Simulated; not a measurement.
# Band gap in an electric field: 2H-MoSe₂ under 2H-WSe2, AA'

Runs of 2H-MoSe₂ under 2H-WSe2, AA', by PBE; each point is a run of its own. Spin–orbit coupling is left out.

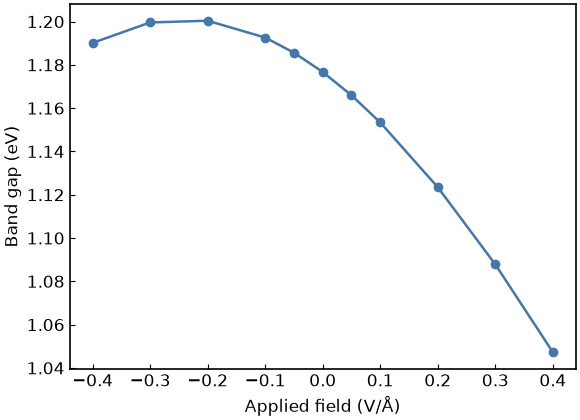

Without a field the gap is 1.18 eV; at 0.4 V/Å it is 1.05 eV.

Unless a measurement is named, the values are calculated.

Measured cost of this study's runs, whether or not they are used above (PBE-D3(BJ), MoWSe4, 6 atoms, k-mesh 18×18×1, cutoff 420 eV), all on 4 threads of Intel Xeon Platinum 8375C at 2.90GHz (Ice Lake), shared host:

| run | runs | wall time |
| --- | --- | --- |
| SCF, bands and DOS | 1 | 26 s |
| SCF and bands | 10 | 20 to 28 s each |
